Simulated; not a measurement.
## Electronic structure of C3H5NO (SMILES CC1(O)C=N1) in real space

Input file:

```
crystal:
  periodic: [false, false, false]
  atoms:
    - { symbol: C, position_ang: [-0.8864, -0.7052, 0.464] }
    - { symbol: C, position_ang: [0.2465, 0.1104, 0.0082] }
    - { symbol: O, position_ang: [1.3851, -0.018, 0.8063] }
    - { symbol: C, position_ang: [0.3031, 1.1902, -0.9292] }
    - { symbol: "N", position_ang: [0.5877, 0.1095, -1.4893] }
    - { symbol: H, position_ang: [-1.2209, -0.3527, 1.4663] }
    - { symbol: H, position_ang: [-1.7706, -0.4897, -0.1974] }
    - { symbol: H, position_ang: [-0.6757, -1.7153, 0.4474] }
    - { symbol: H, position_ang: [2.1163, -0.4251, 0.3249] }
    - { symbol: H, position_ang: [-0.0021, 2.2448, -0.8982] }
basis:
  gaussian: { orbitals: def2-SVP }
hamiltonian:
  xc: hf
relax:
  f_tol: 0.015
  max_steps: 40
output:
  orbitals: {}
```

Run with:

```sh
dft run input.yaml --threads 1 --pin off --max-ram 2048MiB --backend cpu --events-out ev --progress --plain --runs-dir out
```

The fields are those of the relaxed geometry.

Theory: RHF/def2-SVP.

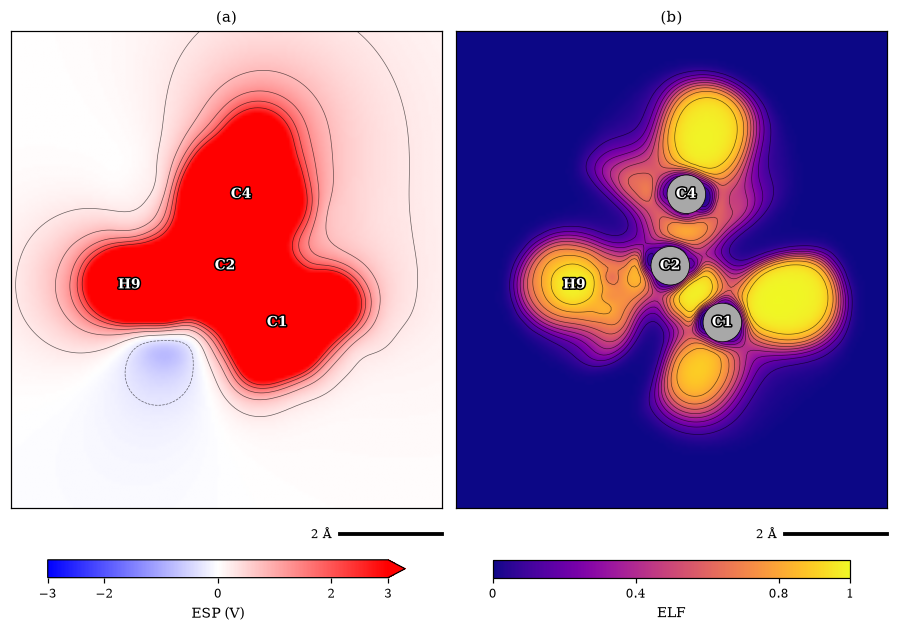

Figure 1. (a) electrostatic potential; (b) ELF on the plane of atoms C1, C2 and C4. Grey discs cover the atomic cores in the ELF map.

> Describe what can be read from this map.

Atoms in the plane: C and H.
C–C (1.43 Å): the ELF peaks at about 0.80 between the atoms (localised, covalent bonding).
C–C (1.51 Å): the ELF peaks at about 1 between the atoms, as expected for a covalent bond.
In this plane, outside the dense part of the molecule, the potential is most negative (−0.8 V) near O3, which lies off the plane.

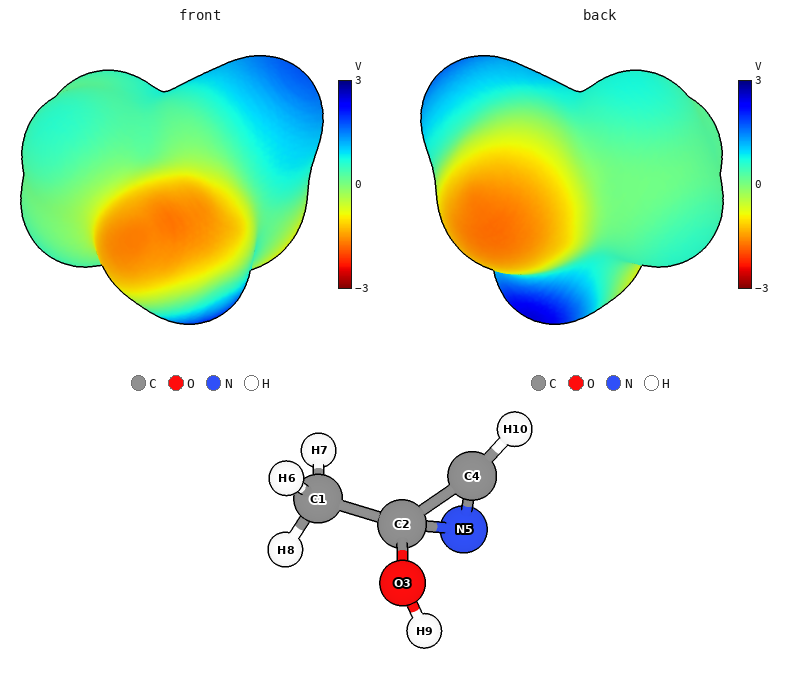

Figure 2. The electrostatic potential painted on the density surface at 0.002 e/bohr³, seen from the front and from behind; red is negative and blue positive. The bare structure is drawn below in the same view.

> Describe the electrostatic potential map.

The most negative region (about −1.7 V) lies over O3 and N5, the most positive (about +2.3 V) over H9.

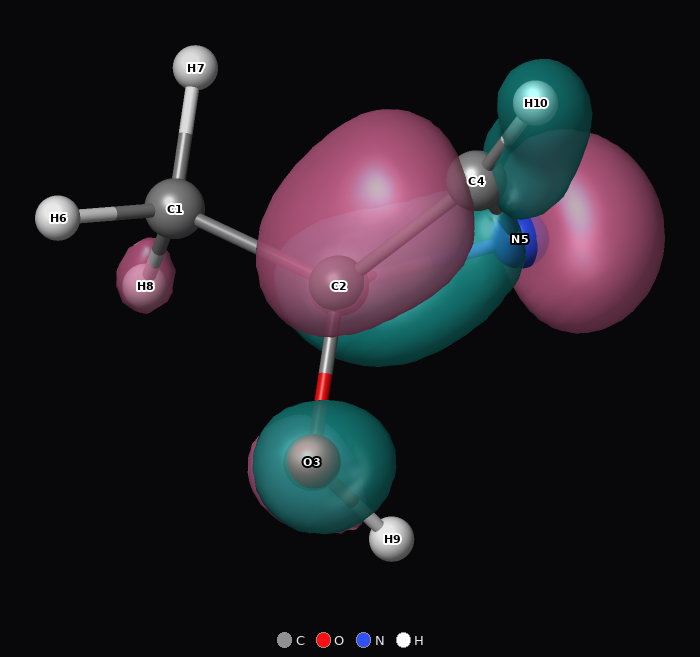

Figure 3. The HOMO at ±0.2 Å⁻³ᐟ² (teal and pink are the two phases), seen at a tilt.

> Describe this orbital and give its energy.

It lies mainly on N5 (about 30 %), C2 (about 25 %), C4 (about 20 %) and O3 (about 15 %). Its energy is −10.63 eV.

The run behind this (10 atoms in its input) took 15 s of wall time on one thread of Arm Neoverse V1. The host was shared, so the time is rough. The program was a development build.
